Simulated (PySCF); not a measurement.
# C7H13AlS2: what the fields show

```yaml
atoms:
  - { symbol: Al, position_ang: [1.7835, -0.0416, 0.2800] }
  - { symbol: C, position_ang: [1.3949, -0.6417, 2.1075] }
  - { symbol: H, position_ang: [0.3124, -0.6868, 2.3115] }
  - { symbol: H, position_ang: [1.8427, 0.0349, 2.8556] }
  - { symbol: H, position_ang: [1.8074, -1.6481, 2.2957] }
  - { symbol: C, position_ang: [3.6067, 0.2072, -0.3983] }
  - { symbol: H, position_ang: [3.6331, 0.5384, -1.4488] }
  - { symbol: H, position_ang: [4.1866, -0.7292, -0.3298] }
  - { symbol: H, position_ang: [4.1522, 0.9580, 0.1989] }
  - { symbol: S, position_ang: [0.5351, 1.8728, -0.1690] }
  - { symbol: C, position_ang: [-1.0822, 1.3469, -0.1213] }
  - { symbol: C, position_ang: [-2.0684, 2.4396, 0.1777] }
  - { symbol: C, position_ang: [-1.5992, 0.0723, -0.3707] }
  - { symbol: C, position_ang: [-1.0201, -1.0782, -0.9284] }
  - { symbol: C, position_ang: [-1.9726, -2.1481, -1.3821] }
  - { symbol: S, position_ang: [0.6130, -1.4213, -1.2073] }
  - { symbol: H, position_ang: [-3.0973, 2.1550, -0.0815] }
  - { symbol: H, position_ang: [-2.0296, 2.6792, 1.2532] }
  - { symbol: H, position_ang: [-1.7937, 3.3602, -0.3584] }
  - { symbol: H, position_ang: [-2.6884, 0.0126, -0.2775] }
  - { symbol: H, position_ang: [-2.8647, -1.7204, -1.8626] }
  - { symbol: H, position_ang: [-2.3112, -2.7189, -0.5001] }
  - { symbol: H, position_ang: [-1.4831, -2.8530, -2.0661] }
```

Geometry: PBE0-D3(BJ)/def2-SVP.

Level of theory: PySCF 2.14.0, PBE0/pcSseg-1 Al:pcSseg-2, SCF density, gas phase, non-relativistic.

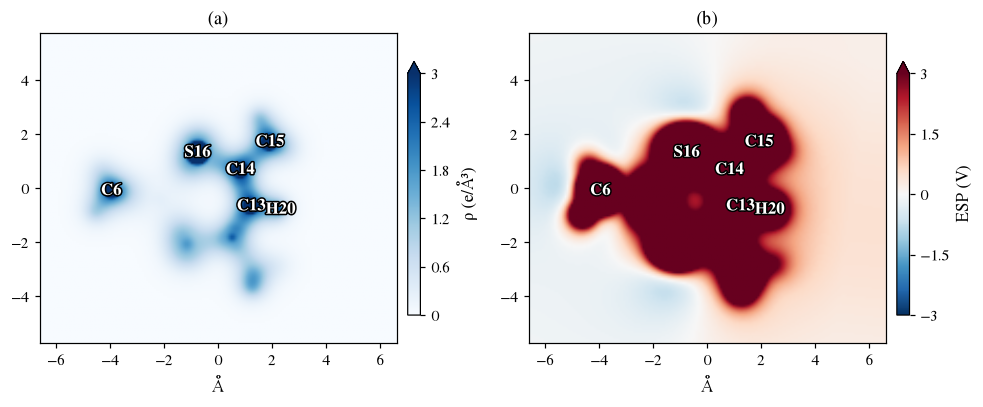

Figure 1. (a) electron density; (b) electrostatic potential on the plane of atoms C13, C14 and C15.

### Interpret the plot.

- Atoms in the plane: C, S and H.
- C–C (1.40 Å): ρ is about 2 e/Å³ halfway.
- C–S (1.69 Å): the density is about 1.5 e/Å³ at the midpoint.
- C–H (1.09 Å): ρ at the midpoint is about 2 e/Å³.
- C–C (1.50 Å): ρ at the midpoint is about 1.7 e/Å³.
- In this plane, outside the dense part of the molecule, the potential is most negative (−0.8 V) near C6.

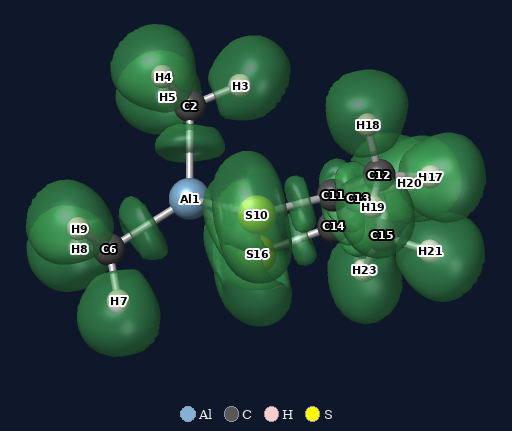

Figure 2. Isosurface of the ELF at 0.8 (green), seen from one side. Only the valence region is drawn (cores and ρ < 0.01 e/Å³ removed).

### Describe the localisation domains.

At this value the surface marks out two regions between bonded Al–C atoms (shared pairs), four regions between bonded C–C atoms (shared pairs), two regions between bonded C–S atoms (shared pairs), 13 regions around hydrogen nuclei and two regions on S in which the atom's valence shell and bonds are merged. Profiles from the grid: C–C (1.40 Å): the ELF peaks at about 0.95 between the atoms; localised, covalent bonding. C–S (1.69 Å): the ELF peaks at about 0.90 between the atoms (localised, covalent bonding).

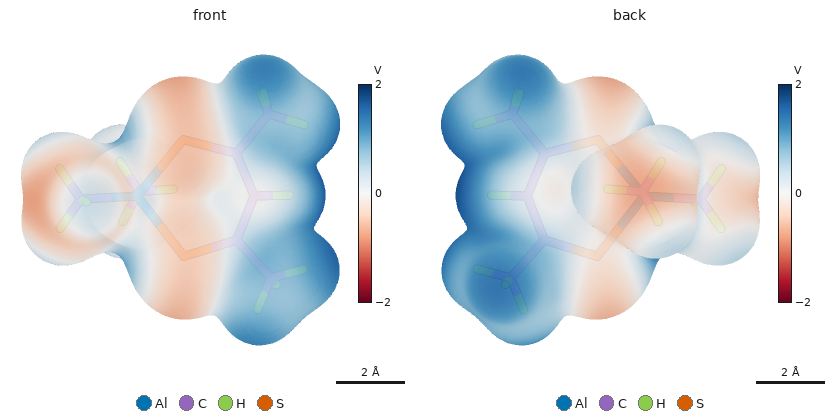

Figure 3. The electrostatic potential painted on the density surface at 0.004 e/bohr³, seen from the front and from behind; the colour scale runs from red (negative) to blue (positive).

### Describe the electrostatic potential map.

The most negative region (about −0.8 V) lies over C2 and C6, the most positive (about +1.8 V) over Al1.

### How polar is the molecule by this calculation?

Its dipole moment is 4.32 D.

Timing: the PBE0/pcSseg-1 Al:pcSseg-2 NMR shielding run behind this (23 atoms in its input) took 36 s (wall time) on 2 threads of AMD EPYC 9R45, with a peak memory of 2.2 GiB. The host was shared with other jobs.
